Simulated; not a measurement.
# honeycomb SnS monolayer: electron bands

Honeycomb SnS monolayer, a = 3.716 Å in the plane. The bands below were taken from a PBE calculation by the program (a plane-wave cutoff of 420 eV and 12 × 12 × 1 k-points). Zero is the top of the valence band.

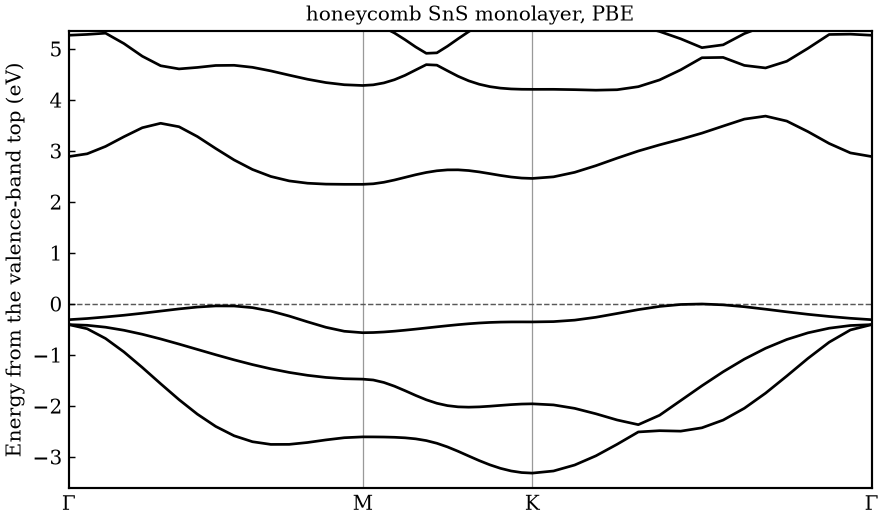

**Where on the path does the valence band peak?** Between K and Γ (about 50 % of the way from K).

**Where does the lowest empty state lie?** At M.

**Is the gap on this path direct, and how large is it?** Indirect, 2.35 eV; the smallest vertical gap is 2.64 eV.

PBE as a rule gives too small a gap, so the measured one is probably larger. Spin–orbit coupling is left out.

Measured cost: 8.7 s on 2 threads of Arm Neoverse V1, shared host (SCF, bands and DOS, PBE-D3(BJ), SnS, 2 atoms, k-mesh 12×12×1, cutoff 420 eV).
